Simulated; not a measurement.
# Structure: 1T-TiTe₂ bilayer

1T-TiTe₂ bilayer; a = 3.685 Å in the plane. The picture shows the structure after relaxing cell and atoms with PBE with D3(BJ) dispersion.

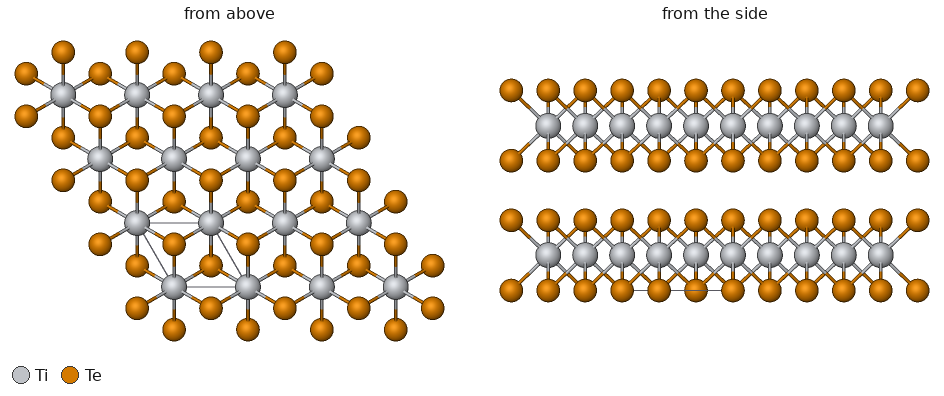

Two layers lie on one another. The gap between them, from the highest nuclei of one to the lowest of the next, measures 2.97 Å, and no bonds cross it. The closest atoms on its two sides are 3.66 Å apart. Each Ti has six Te neighbours, 2.74–2.77 Å away, at the corners of a distorted octahedron. Seen from above, the upper and lower neighbours of Ti show at different places, turned by about 60°, which tells the octahedron from a prism.

Measured cost: 84 s on 4 threads of Arm Neoverse V1, shared host (cell relaxation, PBE-D3(BJ), TiTe2, 6 atoms, k-mesh 12×12×1, cutoff 420 eV).
